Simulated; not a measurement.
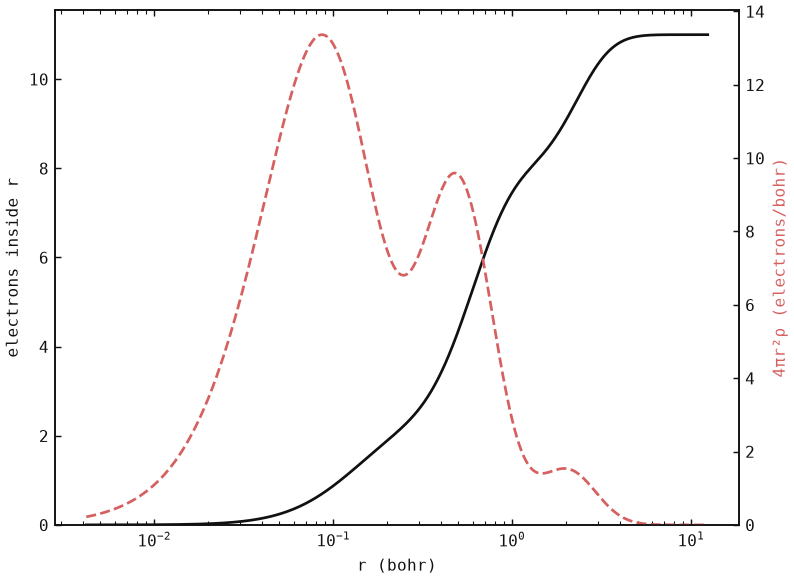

The Mg⁺ ion in the configuration [He] 2s2 2p4 3s1 3p2 (high spin). The calculation used the in-house radial solver at this level: non-relativistic Kohn-Sham, PW91, spin-polarised, spherical densities, point nucleus.

The plot shows the number of electrons inside radius r (solid) and the radial density 4πr²ρ (dashed).

Q: Describe it and give its main numbers.

Answer: The count levels off at 11 electrons. Half of them lie within 0.626 bohr, 90 % within 2.57 bohr and 99 % within 4.31 bohr. The radial density has minima at 0.247 and 1.46 bohr, where the count stands at 2.2 and 8.3; these part the shells that the density resolves.

The run behind this took 0.15 s of wall time on one thread (processor not recorded).
